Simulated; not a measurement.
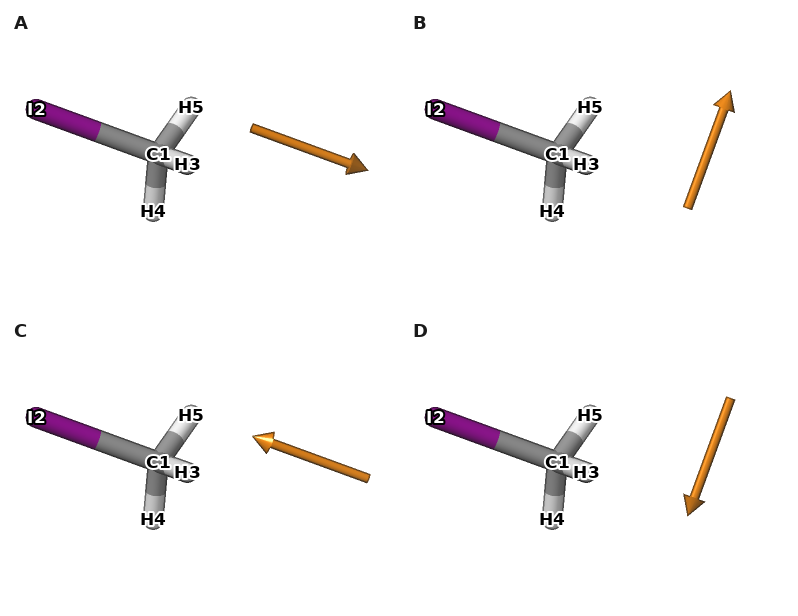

The same molecule four times, each with an arrow. The computed structure is the end point of a PBE0-D4/def2-TZVP optimisation. No frequency run is at hand to confirm it as a minimum. Level of theory: RKS PBE0-D4/def2-TZVP, core potentials on I.

Which arrow points along the dipole moment, from the negative to the positive end?

A. The dipole moment is 1.74 D; it points from the side of I2 to the side of H3, H4, H5 (the outermost atoms at the two ends).

The PBE0-D4/def2-TZVP relaxation behind this (5 atoms in its input) needed 5 s on 4 threads of AMD EPYC 7R43. The host was shared, so the time is rough. The program was a development build.
